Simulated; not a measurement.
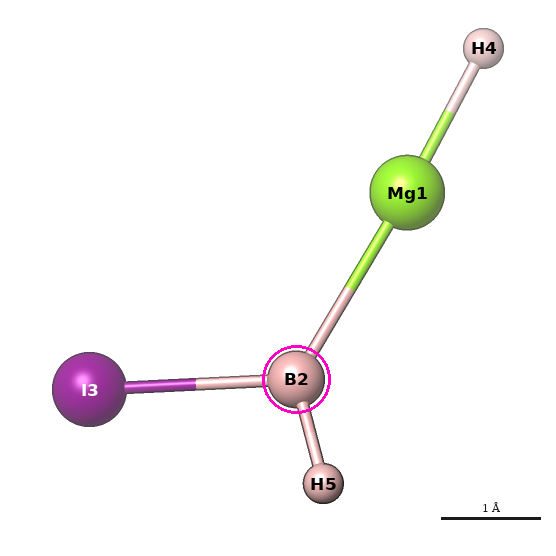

The picture comes from a calculation with the program.

Orthographic view. Depth is shown by fading: the farther an atom, the more it takes the colour of the background. Geometry: moved along internal coordinates away from the minimum.

Question: Name the neighbours of the circled atom.

Answer: The circled atom is B2; it is bonded to Mg1, I3, H5.

Question: Which two atoms are farthest apart in space?

Answer: I3 and H4, 5.32 Å.

Question: Which atom is nearest the viewer?

Answer: H5, 0.8 Å in front of the mean position.

Run time: the run behind this (5 atoms in its input) needed 2.4 s of wall time on 2 threads (processor not recorded). The program was a development build.
